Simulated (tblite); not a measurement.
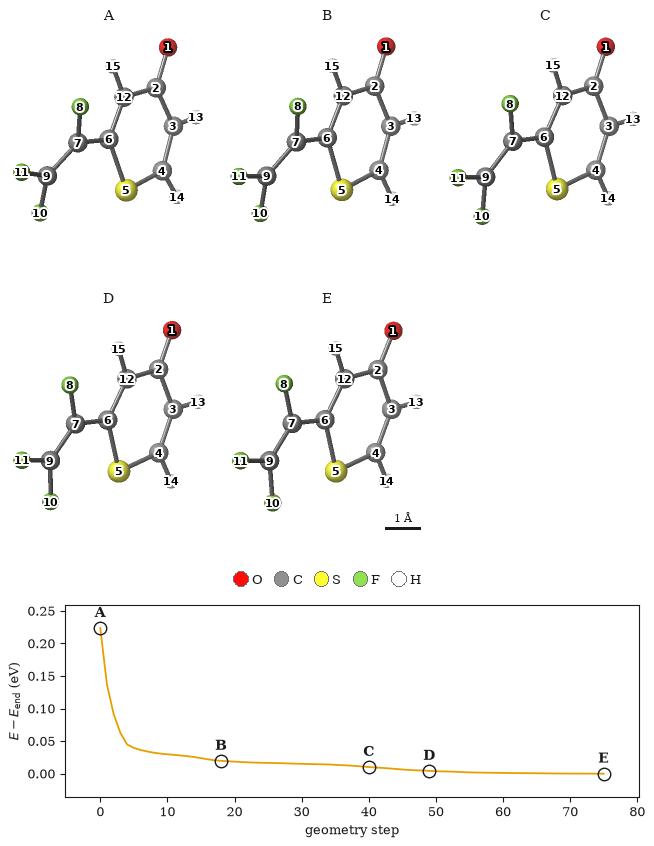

Frames of a relaxation of C7H3F3OS, marked on the history of the run. Style: ball-and-stick. Shown from a free direction.

The calculation used GFN2-xTB geometry optimisation, gas phase (tblite). 

> Describe the path.

The atom that moves furthest after the best rigid fit is F10 (0.58 Å). Largest moves by element: F 0.58 Å, S 0.28 Å, H 0.25 Å, O 0.24 Å, C 0.16 Å. Among the contacts that change: C9–F11 1.359 → 1.319 Å, C9–F10 1.351 → 1.322 Å, O1–C2 1.240 → 1.220 Å, C3–C4 1.349 → 1.337 Å. Among the angles between lasting bonds that change: F10–C9–F11 118.2° → 110.7°, S5–C4–H14 116.6° → 111.5°, C7–C9–F11 119.1° → 124.2°. Among other motions, torsion angles change about C6–C7 by about 25°. After 75 geometry steps the energy has fallen by 0.224 eV. From step 0 to 18: F11 moves most (0.16 Å), energy −0.204 eV. From step 18 to 40: F8 moves most (0.22 Å), energy −0.009 eV. From step 40 to 49: F10 moves most (0.19 Å), energy −0.006 eV. From step 49 to 75: F10 moves most (0.15 Å), energy −0.004 eV.

Cost: the GFN2-xTB geometry optimisation behind this (15 atoms in its input) needed 0.63 s of wall time on one thread of Arm Neoverse V1, with a peak memory of 0.18 GiB. The host was shared with other jobs, which can slow a run.
